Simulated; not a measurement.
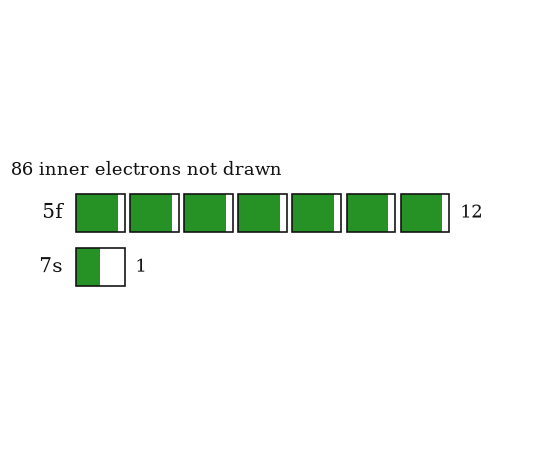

Figure 1. The outer shells as the input fills them: a box for each of the 2l + 1 orbitals, shaded by the share of the shell that is filled, with the electron count at the right.

## Atomic calculation for Fm⁺

System: Fm⁺, configuration [Rn] 5f12 7s1.
Method: scalar-relativistic Kohn-Sham, SCAN, spin-polarised, spherical densities, finite nucleus (a radial solver).

**Outcome**

| quantity | value |
| --- | --- |
| outcome | not converged |
| total energy | 9242070243256.2305 hartree |
| kinetic energy | −11526362823259.7031 hartree |
| electron–nucleus energy | −706509685.2827 hartree |
| Hartree energy | 20770016274198.0508 hartree |
| exchange–correlation energy | −876697996.8338 hartree |
| SCF iterations | 8 |
| hardware | 1 CPU thread, shared host |

**What went wrong**

The run did not meet its convergence test in 8 iterations, so its last values are not results.

**Input**
```
Z 100
configuration [Rn] 5f12 7s1
relativity scalar-relativistic
functional scan,scan
spin polarised
nucleus finite rms 5.8852 fm
c 137.035999084
```

Energies in input and log are in hartree, lengths in bohr (the nuclear radius in fm).

**Log**
```
7s      2   0.0000          -0.89703747
Etot 9242070243256.23
Ekin -11526362823259.703
Encl -706509685.282716
Eh 20770016274198.05
Exc -876697996.8337903
err 828690734.5164087
it 8
```

Time and hardware: the run behind this lasted 0.5 s of wall time on one thread (processor not recorded).
